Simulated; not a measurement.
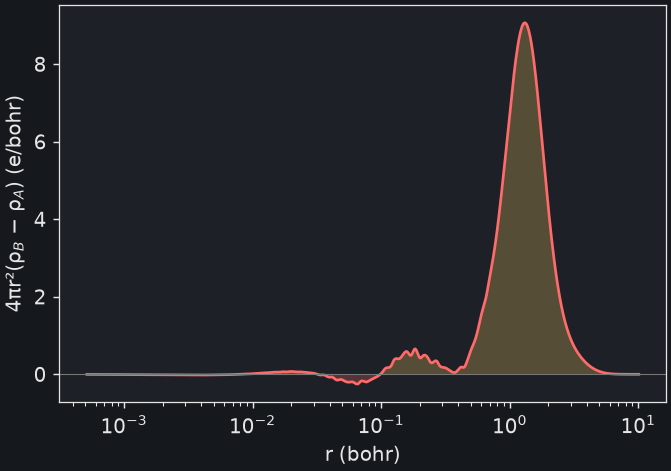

Two charge states of californium were computed: Cf²⁺ in [Xe] 4f14 5d10 5f10 6s2 6p5 7s1 (high spin); Cf¹⁴⁺ in [Xe] 4f14 5d10 5f4 6s2 (high spin). The calculation used the in-house radial solver at this level: scalar-relativistic Kohn-Sham, BLYP, spin-polarised, spherical densities, finite nucleus.

The plot shows the radial density of run B less that of run A; on the logarithmic r axis, areas aren't charges.

Q: Which run is A and which is B? Where does the charge move?

Answer: A is Cf¹⁴⁺ in [Xe] 4f14 5d10 5f4 6s2 (high spin); B is Cf²⁺ in [Xe] 4f14 5d10 5f10 6s2 6p5 7s1 (high spin). B holds 12 electrons more than A where the difference is positive (most at r = 1.3 bohr) and hardly less anywhere, a net change of +12. The energy of B less that of A is −1451 eV.

Run times: of two timed runs behind this, the shorter took 0.23 s of wall time and the longer 0.28 s, on one thread (processor not recorded).
